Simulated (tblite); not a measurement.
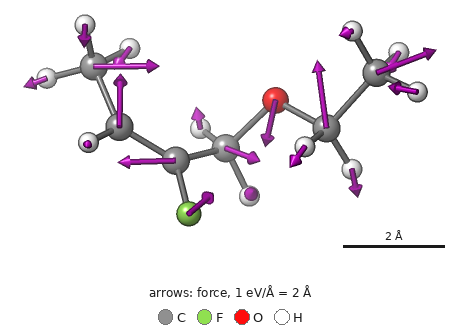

Starting geometry of C₆H₁₁FO with the computed forces as purple arrows. The picture is a ball-and-stick view, seen face on.

The calculation used GFN2-xTB geometry optimisation, gas phase in tblite 0.8.0. 

### Is this structure relaxed? If not, where do the atoms go?

It isn't relaxed: the largest force vector, on a C atom, is 0.70 eV/Å. The final displacements have little in common with the starting forces (cosine between the two patterns 0.07). The atom that moves furthest after the best rigid fit is an H atom (1.14 Å). Largest moves by element: H 1.14 Å, F 0.95 Å, C 0.81 Å, O 0.40 Å. Some distances before and after: C–C 1.509 → 1.490 Å, C–O 1.424 → 1.406 Å, C–H 1.089 → 1.101 Å, C–H 1.098 → 1.086 Å. Among the angles between lasting bonds that change: F–C–C 116.7° → 112.4°, C–C–F 115.9° → 118.6°, H–C–H 106.3° → 108.7°. Among other motions, groups turn about C–C by about 40°. After 145 geometry steps the energy has fallen by 0.123 eV.

Run time: the GFN2-xTB geometry optimisation behind this (19 atoms in its input) took 0.97 s of wall time on one thread of Arm Neoverse V1, with a peak memory of 0.18 GiB. The host was shared with other jobs.
